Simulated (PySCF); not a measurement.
```yaml
atoms:
  - { symbol: C, position_ang: [2.2699, 0.6255, -0.7402] }
  - { symbol: Si, position_ang: [1.1887, -0.7751, -0.0803] }
  - { symbol: S, position_ang: [-0.5227, -1.0823, -1.3550] }
  - { symbol: C, position_ang: [-1.7884, -0.9204, -0.0488] }
  - { symbol: C, position_ang: [-1.4232, 0.1522, 0.9645] }
  - { symbol: C, position_ang: [-1.3052, 1.4543, 0.3635] }
  - { symbol: N, position_ang: [-1.1529, 2.4782, -0.1215] }
  - { symbol: S, position_ang: [0.1903, -0.2395, 1.7662] }
  - { symbol: H, position_ang: [1.6993, 1.5477, -0.8457] }
  - { symbol: H, position_ang: [2.6758, 0.3700, -1.7141] }
  - { symbol: H, position_ang: [3.1016, 0.8190, -0.0694] }
  - { symbol: H, position_ang: [1.8353, -2.0492, 0.1916] }
  - { symbol: H, position_ang: [-2.7207, -0.6692, -0.5555] }
  - { symbol: H, position_ang: [-1.8929, -1.8847, 0.4488] }
  - { symbol: H, position_ang: [-2.1592, 0.1814, 1.7740] }
```

Geometry: GFN2-xTB.

Level of theory: PBE0/pcSseg-1, SCF density, gas phase, non-relativistic in PySCF 2.14.0.

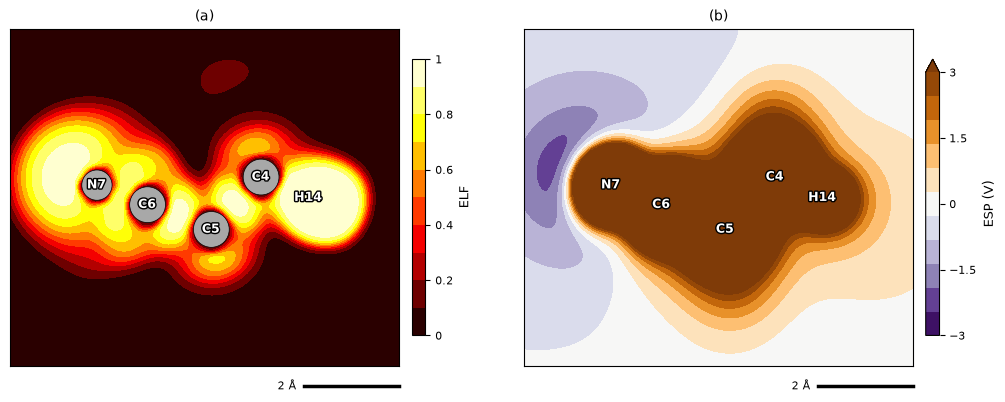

C4H7NS2Si. (a) ELF; (b) electrostatic potential on the plane of atoms C5, C4 and H14. Grey discs cover the atomic cores in the ELF map.

Interpret the plot.

The section cuts through C, N and H sites. C–N (1.14 Å): the ELF peaks at about 0.85 between the atoms (a multiple bond). C–C (1.44 Å): the ELF peaks at about 0.95 between the atoms; a covalent bond. C–H (1.09 Å): the ELF climbs to about 1 towards the hydrogen, as it does in any bond to H; an ordinary covalent bond to hydrogen. C–C (1.52 Å): the ELF peaks at about 0.95 between the atoms: a shared electron pair. The ELF also peaks beside N7, away from the bonds: lone-pair regions. Outside the dense part of the molecule the potential is most negative (−2.1 V) near N7.

Time and hardware: the PBE0/pcSseg-1 NMR shielding run behind this (15 atoms in its input) took 1.9 min of wall time on one thread of Intel Xeon at 2.5 GHz, with a peak memory of 0.85 GiB. The host was shared with other jobs.
